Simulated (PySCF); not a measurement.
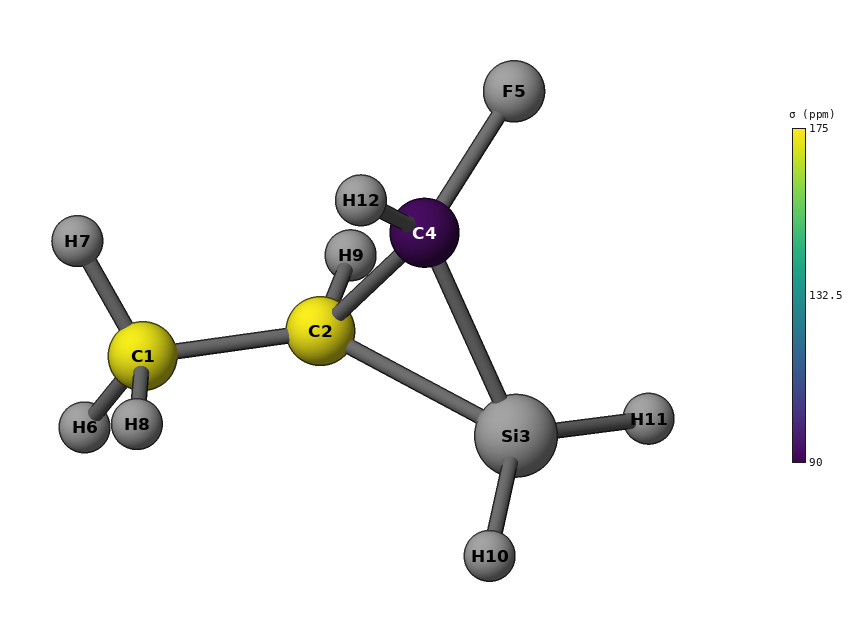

Atoms are coloured by their isotropic NMR shieldings (C only, the others grey). Geometry: a frame of a GFN2-xTB molecular-dynamics simulation, not a minimum. Level of theory: GIAO PBE0/pcSseg-1 NMR shielding, non-relativistic, gas phase (PySCF 2.14.0).

List the isotropic NMR shieldings of the C atoms.

```json
{"atom": "C1", "σ (ppm)": "172.5"}
{"atom": "C2", "σ (ppm)": "173.1"}
{"atom": "C4", "σ (ppm)": "92.8"}
```

The PBE0/pcSseg-1 NMR shielding run behind this (12 atoms in its input) took 6 s of wall time on one thread of AMD EPYC 9R14, with a peak memory of 0.62 GiB. The host was shared with other jobs.
